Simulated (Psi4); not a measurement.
# B2PLYP/cc-pVTZ (density fitting, density fitting for correlation, sweep point 3) run of CF2O (carbonyl fluoride)

Aim: the electronic atomisation energy of CF2O (carbonyl fluoride) at B2PLYP/cc-pVTZ (density fitting, density fitting for correlation, sweep point 3), from 4 runs. 

The results are computed with Psi4 1.11.

## (1) The system as given

CF2O has 4 atoms, charge 0, and is taken as a singlet. SMILES: `O=C(F)F`. The shape is that of a GFN2-xTB optimisation.

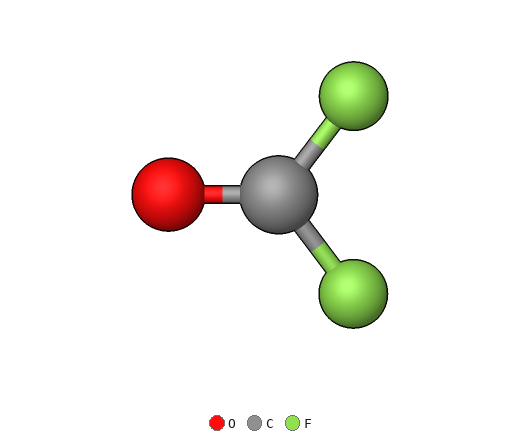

The structure, seen from a chosen angle (oxygen red, carbon grey, fluorine green).

## (2) A single-point energy at B2PLYP/cc-pVTZ (density fitting, density fitting for correlation, sweep point 3) (run 1)

Contents of calc.inp:

```
memory 1.6 GB

molecule {
  0 1
  O     -1.243810    -0.157330     0.153910
  C     -0.102510    -0.013170     0.012900
  F      0.851050    -0.823360     0.422470
  F      0.495270     0.993860    -0.589280
  symmetry c1
}

set puream true
set scf_type df
set num_frozen_docc 4
set dft_radial_points 35
set dft_spherical_points 110

energy('b2plyp/cc-pVTZ')
```

The run is started by

```console
$ psi4 -n 1 calc.inp calc.out
```

calc.out:

```text
Psi4 1.11 release

   => Loading Basis Set <=

    Name: CC-PVTZ
    Role: ORBITAL
    Keyword: BASIS

         ---------------------------------------------------------
                                   SCF
                              RKS Reference
                        1 Threads,   1525 MiB Core
         ---------------------------------------------------------

  ==> Geometry <==

    Molecular point group: c1
    Full point group: C1

    Geometry (in Angstrom), charge = 0, multiplicity = 1:

[... 148 lines left out ...]
                           Total Energy        Delta E     RMS |[F,P]|
[... 8 lines left out ...]
   @DF-RKS iter   7:  -312.68042272737210   -2.02125e-06   2.46762e-06 DIIS
[... 41 lines left out ...]
    DFT Exchange-Correlation Energy =     -16.7256037195032796
[... 60 lines left out ...]
	 Singles Energy            =      -0.0000000000000000 [Eh]
[... 12 lines left out ...]
	 SCS Total Energy          =    -313.6918544338585093 [Eh]
[... 2 lines left out ...]
    B2PLYP Energy Summary
    ---------------------
    DFT Reference Energy                  =  -312.6804228341912903
    Scaled MP2 Correlation                =    -0.2828274411246100
    @Final double-hybrid DFT total energy =  -312.9632502753158860

	total time  =          0 seconds =       0.00 minutes

    Psi4 run time: 0:00:01.66
```

Wall time 2.6 s (1 thread of Intel Xeon Platinum 8375C at 2.90GHz (Ice Lake), shared host); peak memory 0.3 GiB.

## (3) The C atom at the same level (run 2)

Contents of input.in:

```
memory 1600 mb

molecule molecule1 {
  0 3
  C      0.000000     0.000000     0.000000
  symmetry c1
}

set basis cc-pVTZ
set reference uks
set puream true
set scf_type df
set num_frozen_docc 1
set dft_radial_points 35
set dft_spherical_points 110
set maxiter 150

energy_value, wavefunction = energy("b2plyp", return_wfn=True)
```

Run the same way, it converges to -37.82630 Eh (log not shown).

Run 3 isn't shown in full; the table further down has it.

## (4) The O atom (run 4)

Contents of o.inp:

```
memory 1600 mb

molecule {
  0 3
  O      0.000000     0.000000     0.000000
  symmetry c1
}

set {
  basis                cc-pVTZ
  reference            uks
  puream               true
  scf_type             df
  num_frozen_docc      1
  dft_radial_points    35
  dft_spherical_points 110
  maxiter              150
}

e, wfn = energy("b2plyp", return_wfn=True)
```

Run the same way, it converges to -75.04804 Eh (log not shown).

## (5) All runs side by side

```csv
run,level,frozen core orbitals,SCF iteration cap,partner,energy (Eh),HOMO energy (eV),LUMO energy (eV),wall time
1,"B2PLYP/cc-pVTZ (density fitting, density fitting for correlation, sweep point 3)",4,–,base,-312.963250,-12.26,1.48,2.6 s
2,"UB2PLYP/cc-pVTZ (density fitting, density fitting for correlation, sweep point 3)",1,150,atoms,-37.826304,-9.12,-1.94,1.4 s
3,"UB2PLYP/cc-pVTZ (density fitting, density fitting for correlation, sweep point 3)",1,150,atoms,-99.712138,-14.67,-3.41,1.6 s
4,"UB2PLYP/cc-pVTZ (density fitting, density fitting for correlation, sweep point 3)",1,150,atoms,-75.048042,-11.20,-1.55,1.5 s
```

## (6) What came out

Level: B2PLYP/cc-pVTZ (density fitting, density fitting for correlation, sweep point 3), 4 core orbitals frozen.

```
                                                        quantity         value
                                            O atom: total energy  -75.04804 Eh
O atom: HOMO energy (SCF part's orbitals) (highest over α and β)     -11.20 eV
 O atom: LUMO energy (SCF part's orbitals) (lowest over α and β)      -1.55 eV
                                                    O atom: ⟨S²⟩         2.004
                                   electronic atomisation energy     18.085 eV
```

Taking the molecule apart into free atoms costs 18.09 eV (417 kcal/mol), before zero-point energy and without spin-orbit coupling. All runs together took 7 s, the longest 2.6 s.
